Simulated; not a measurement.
Single-point calculation of Yb3SnO

The run: single-point calculation of Yb3SnO (Pm-3m, 5 atoms in the cell). Method and program: DFT PBE, scalar-relativistic, plane waves, PAW, no spin polarisation.

Figures and captions count atoms from 1; the log counts them from 0 in places.

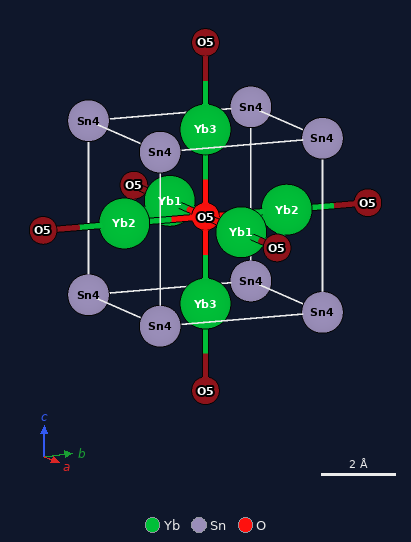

**Figure 1.** The structure as given in the input (ball-and-stick view of the cell of the calculation, seen slightly off an axis; neighbours outside the cell are drawn fainter; atoms are numbered from 1 in the order of the input).

**The input**
```yaml
crystal:
  lattice:
    - [4.8368332426, 0.0, 0.0]
    - [0.0, 4.8368332426, 0.0]
    - [0.0, 0.0, 4.8368332426]
  atoms:
    - { symbol: Yb, position: [0.0, 0.5, 0.5] }
    - { symbol: Yb, position: [0.5, 0.0, 0.5] }
    - { symbol: Yb, position: [0.5, 0.5, 0.0] }
    - { symbol: Sn, position: [0.0, 0.0, 0.0] }
    - { symbol: O, position: [0.5, 0.5, 0.5] }
basis:
  ecutwfc: 420
  ecutrho_ratio: 4
kpoints:
  mp_grid: { grid: [6, 6, 6] }
hamiltonian:
  xc: pbe
scf:
  occupations: { method: gaussian, width: 0.05 }
output:
  forces: true
  stress: true
  eigenvalues: true
```

Launched with:
```bash
dft run input.yaml --threads 8 --pin off --max-ram 15360MiB --backend cpu --events-out ev --progress --plain --runs-dir out
```

**What the program printed**
```
Engine: dft, x86_64-unknown-linux-gnu
Pseudopotentials: kind: paw
Pseudopotential: Yb, paw, valence charge 24, recommended cutoff 420 eV (normal), Yb.paw
Pseudopotential: Sn, paw, valence charge 14, recommended cutoff 420 eV (normal), Sn.paw
Pseudopotential: O, paw, valence charge 6, recommended cutoff 420 eV (normal), O.paw
Functional definition: PBE
  parameter kappa = 0.804
  parameter beta = 0.06672455060314922
  exchange = pbe_x(kappa = kappa, mu = beta*pi^2/3)
  correlation = pbe_c(beta = beta)
Crystal: 5 atoms, lattice volume = 113.158 Å³
Basis set: ecut = 420 eV, 2205 PW (Γ), exchange–correlation on 72×72×72 points (8 copies of the dense FFT grid, shifted against one another)
Bands: 56, of which v1, the nominal top of the filled ones, is band 46 counted from 1 (45 counted from 0)
Symmetry: 48 space group operations
Space group: Pm-3m (ITA 221), of the structure as read, at distance tolerance 4.8e-5 Å
k-points: 20 of 216
Non-local potential: Yb, projectors of the file, l = 0: 3, l = 1: 2, l = 2: 2, l = 3: 3
Non-local potential: Sn, projectors of the file, l = 0: 2, l = 1: 2, l = 2: 2, l = 3: 2
Non-local potential: O, projectors of the file, l = 0: 2, l = 1: 2, l = 2: 1
PAW form: soft (Blöchl's): semilocal exchange-correlation on the pseudo side does not see the compensation charge
PAW one-centre angular grid: Yb, 590 points (default); XC on 64 Gauss nodes
PAW one-centre angular grid: Sn, 590 points (default); XC on 64 Gauss nodes
PAW one-centre angular grid: O, 110 points (default); XC on 64 Gauss nodes
Initial density: superposition of atomic densities (neutral atoms: chi_scale 0, normalization atom), corrected by the library's trained network
Initial wavefunctions: pseudopotential atomic-orbital guess
Functional: x = pbe(κ = 0.804, μ = 0.2195149727645171), c = pbe(β = 0.06672455060314922)
SCF iter   1: F=—  HF=-47981.966784 eV  |F-HF|=—  |Δ(HF+E_count)|=         —  Δρ=7.66e-3  dr2=5.09e-2  ethr=1.77e-3  ⟨swp⟩=6.3  Hψ=4579  notcnv=0  defer=3
preconditioner: auto → Resta (q_TF=auto, 2.636 Å⁻¹)  ε∞=8.9  [insulator: Δε(μ)=0.144 eV  Ē_g=11.533 eV  σ=0.050 eV  W_gap=0.59  n_scr=32 (ndim 8)  ℏωp=32.4 eV  f_vac=0.000  D(μ)=1.33/eV (n_scr^D=6)  ε∞_Penn≈8.9]
SCF iter   2: F=—  HF=-47981.949626 eV  |F-HF|=—  |Δ(HF+E_count)|=   1.72e-2  Δρ=2.68e-3  dr2=6.89e-3  ethr=5.54e-5  ⟨swp⟩=2.0  Hψ=2284  notcnv=0  defer=35
SCF iter   3: F=—  HF=-47981.946430 eV  |F-HF|=—  |Δ(HF+E_count)|=   3.20e-3  Δρ=9.61e-4  dr2=1.16e-3  ethr=7.49e-6  ⟨swp⟩=1.1  Hψ=1035  notcnv=0  defer=11
automatic band count: iteration 3 solves 53 bands in place of 56: the levels show a gap, and the empty bands left out lie too high to hold charge; the band table lists the bands solved (type scf.n_extra_bands for more)
SCF iter   4: F=—  HF=-47981.946133 eV  |F-HF|=—  |Δ(HF+E_count)|=   2.97e-4  Δρ=1.88e-4  dr2=2.05e-5  ethr=1.26e-6  ⟨swp⟩=2.0  Hψ=1946  notcnv=0  defer=11
SCF iter   5: F=—  HF=-47981.946159 eV  |F-HF|=—  |Δ(HF+E_count)|=   2.63e-5  Δρ=6.79e-5  dr2=6.38e-6  ethr=2.23e-8  ⟨swp⟩=3.0  Hψ=1975  notcnv=0  defer=11
SCF iter   6: F=—  HF=-47981.946046 eV  |F-HF|=—  |Δ(HF+E_count)|=   1.13e-4  Δρ=2.05e-5  dr2=4.35e-7  ethr=6.94e-9  ⟨swp⟩=2.0  Hψ=1896  notcnv=0  defer=11
SCF iter   7: F=—  HF=-47981.946046 eV  |F-HF|=—  |Δ(HF+E_count)|=   3.68e-9  Δρ=1.19e-5  dr2=1.43e-7  ethr=1.09e-10  ⟨swp⟩=10.7  Hψ=6141  notcnv=0
SCF iter   8: F=-47981.946046 eV  HF=-47981.946046 eV  |F-HF|=8.55e-9  |Δ(HF+E_count)|=   4.41e-8  Δρ=2.56e-6  dr2=7.21e-9  ethr=1.09e-10  ⟨swp⟩=5.8  Hψ=4651  notcnv=0
SCF 1 converged in 8 iterations: F = -47981.946046 eV  dr2 = 7.21e-9
  greatest PAW one-centre occupation: 0.996 electrons in one spin orbital (limit 2), on the Yb atom at site 1 (counted from 0), in its partial waves of l = 0
SCF converged after 8 iterations
Free energy (F): -47981.946046 eV
Harris-Foulkes:  -47981.946046 eV  (|F-HF|=8.55e-9)
Internal energy: -47981.943849 eV  (E = F + TS)
E sigma→0 (E₀):  -47981.944948 eV
Entropy (-TS):   -0.002197 eV (-0.439 meV/atom)
Fermi energy:    13.747981 eV
--- Per-component energies (eV) ---
  E_band       = 212.002352
  E_kinetic    = 1435.251480
  E_local      = -18814.020760  (includes V_loc(G=0)·N_el)
  E_nonlocal   = 1662.690683
  E_hartree    = 8388.924527
  E_xc         = -950.578354
  E_vxc        = -806.450165  (∫ρ·V_xc dr)
  E_paw        = -26357.554349  (= ΣΔE_a)
  E_vpaw       = -43.317656  (= ΣTr[D̂ρ^β])
  E_aug_tail   = 0.002436  (compensation charges beyond the density's cutoff)
  E_ewald      = -13346.659511
  E_smearing   = -0.002197  (= −TS)
  E_closure    = -0.000000  (closes the sum)
  Σ components = -47981.946046   (vs F -47981.946046, Δ=0.00e0)
--- Forces (eV/Å), atoms counted from 1 ---
  atom   1  Yb     0.00000000    -0.00000000     0.00000000
  atom   2  Yb     0.00000000    -0.00000000    -0.00000000
  atom   3  Yb     0.00000000     0.00000000     0.00000000
  atom   4  Sn    -0.00000000     0.00000000    -0.00000000
  atom   5  O      0.00000000    -0.00000000    -0.00000000
  max |Σ_I F_I| component: 2.59e-28 eV/Å
--- Stress (GPa, compression-positive) ---
       -1.339377      -0.000000       0.000000
       -0.000000      -1.339377       0.000000
        0.000000       0.000000      -1.339377
  P = ⅓ Tr σ = -1.3394 GPa (-13.394 kbar)
--- Band table (eV; the first three rows and the last of 20) ---
  k-point 0: bands = ["-37.7116", "-37.6590", "-37.6590", "-10.4094", "-10.4094", "-10.4094", "-10.0670", "-10.0670", "-10.0670", "-9.8910", "-9.8910", "-9.8910", "-7.0265", "-7.0265", "-7.0265", "-7.0183", "-7.0183", "-5.7733", "5.6786", "9.1649", "9.1649", "9.1649", "13.0286", "13.0286", "13.0286", "13.0390", "13.0390", "13.3901", "13.4736", "13.4736", "13.4736", "13.5232", "13.5232", "13.5232", "13.5662", "13.5662", "13.5662", "13.5811", "13.5811", "13.5928", "13.5928", "13.5928", "13.6112", "13.6112", "13.6112", "14.0064", "14.0064", "14.0064", "14.2916", "14.2916", "14.2916", "14.8120", "17.9464"]
  k-point 1: bands = ["-37.7084", "-37.6621", "-37.6590", "-10.4004", "-10.3904", "-10.3904", "-10.0742", "-10.0742", "-10.0705", "-9.9563", "-9.9050", "-9.9050", "-7.0264", "-7.0245", "-7.0245", "-7.0171", "-7.0167", "-5.6583", "5.8311", "8.8570", "9.1335", "9.1335", "11.7589", "12.8706", "12.8706", "13.2331", "13.3820", "13.3926", "13.4739", "13.4739", "13.4795", "13.5194", "13.5194", "13.5277", "13.5313", "13.5462", "13.5462", "13.5781", "13.5781", "13.5784", "13.5810", "13.6085", "13.6085", "13.6406", "13.6575", "13.7346", "13.7346", "14.1570", "14.2081", "14.9780", "14.9780", "16.0934", "17.6217"]
  k-point 2: bands = ["-37.7004", "-37.6700", "-37.6590", "-10.3688", "-10.3452", "-10.3452", "-10.0964", "-10.0964", "-10.0941", "-10.0775", "-9.9325", "-9.9325", "-7.0264", "-7.0205", "-7.0205", "-7.0148", "-7.0135", "-5.4305", "6.1907", "8.3234", "9.0730", "9.0730", "10.4028", "12.5959", "12.5959", "13.4013", "13.4228", "13.4290", "13.4666", "13.4733", "13.4733", "13.4851", "13.5013", "13.5013", "13.5301", "13.5301", "13.5373", "13.5576", "13.5576", "13.5648", "13.5808", "13.6059", "13.6059", "13.6302", "13.6476", "13.6476", "14.1495", "14.4701", "14.8912", "16.0568", "16.0568", "16.9906", "17.0435"]
  k-point 19: bands = ["-37.6762", "-37.6762", "-37.6762", "-11.0483", "-10.3384", "-10.3384", "-10.3384", "-9.9017", "-9.9017", "-9.9017", "-9.8776", "-9.8776", "-7.0278", "-7.0278", "-7.0278", "-7.0118", "-7.0118", "-4.6036", "6.7664", "7.5953", "7.5953", "7.5953", "12.0908", "12.0908", "12.0908", "13.4013", "13.4013", "13.4013", "13.4576", "13.4576", "13.4749", "13.4749", "13.4749", "13.5084", "13.5481", "13.5481", "13.5481", "13.5940", "13.5940", "13.6121", "13.6121", "13.6121", "13.6261", "13.6261", "13.6261", "13.6332", "14.0253", "14.0253", "14.0253", "16.5542", "16.5542", "16.5542", "17.9167"]
```

**Results in brief**

```json
{"quantity": "outcome", "value": "converged"}
{"quantity": "space group (tolerance 0.01 Å)", "value": "Pm-3m (221)"}
{"quantity": "electrons treated", "value": "92"}
{"quantity": "free energy", "value": "−47981.9460 eV"}
{"quantity": "Fermi energy", "value": "13.748 eV"}
{"quantity": "gap on the k-point mesh", "value": "none (metallic)"}
{"quantity": "pressure", "value": "−1.34 GPa"}
{"quantity": "largest force (length of the vector)", "value": "under 0.001 eV/Å"}
{"quantity": "hardware", "value": "8 threads of Intel Xeon @ 2.50GHz (Skylake/Cascade Lake), 64 GiB of memory available, shared host"}
{"quantity": "wall time", "value": "9.5 s (CPU time 14 s)"}
{"quantity": "peak memory", "value": "0.71 GiB"}
```
